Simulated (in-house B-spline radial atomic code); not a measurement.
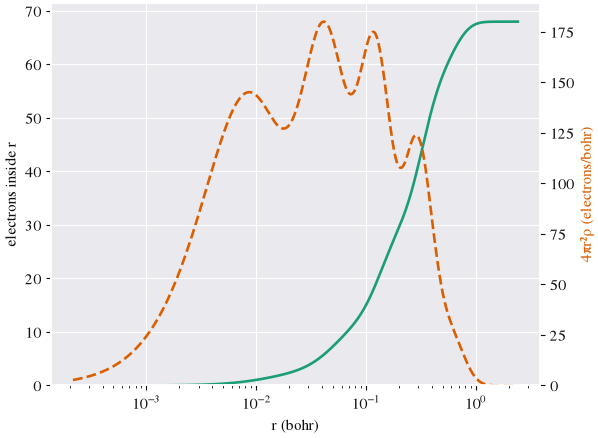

The Np²⁵⁺ ion in the configuration [Xe] 4f14. Theory: Dirac-Coulomb PBEsol, spherical fractional occupations, Fermi nucleus, basis-set limit (computed with an in-house B-spline radial code).

The plot shows the number of electrons inside radius r (solid) and the radial density 4πr²ρ (dashed).

What does the plot show?

The count levels off at 68 electrons. Half of them lie within 0.241 bohr, 90 % within 0.586 bohr and 99 % within 0.953 bohr. The radial density has minima at 0.018, 0.073 and 0.21 bohr, where the count stands at 2.1, 10.9 and 30.4; these part the shells that the density resolves.

Timing: the calculation behind this needed 1.7 s of wall time on one thread (processor not recorded).
